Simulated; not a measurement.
# States layer by layer in 1T-TiTe₂ under Ga₂SSe

The density of states of 1T-TiTe₂ under Ga₂SSe, projected onto the atoms of each layer (PBE-D3(BJ), 12 × 12 k-points in the plane). Symbols along the top name the layers, the dashed line is the Fermi level. The brightest or darkest 1 % of values share one colour.

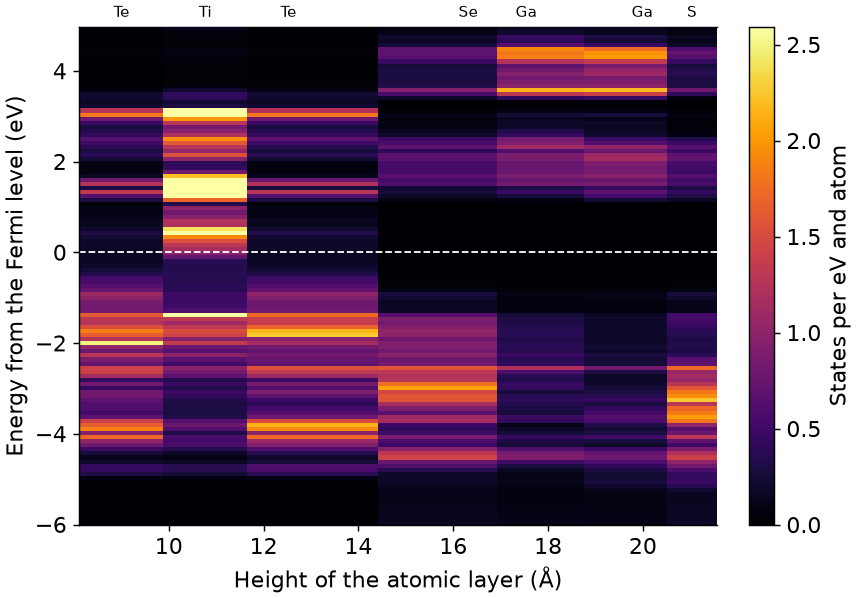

Within 1 eV of the Fermi level the Ti layer at 10.8 Å has the most states, 1.02 per eV and atom, and the Ga layers at 17.5 and 20.0 Å the fewest, 0.01. Spin–orbit coupling is left out. Both sheets share one cell in the plane, so at least one of them is strained.

Values given without a source come from calculations.

Run time: 42 s on 4 threads of Intel Xeon Platinum 8488C (Sapphire Rapids), shared host (SCF, bands and DOS, PBE-D3(BJ), TiGa2Te2SeS, 7 atoms, k-mesh 12×12×1, cutoff 420 eV).
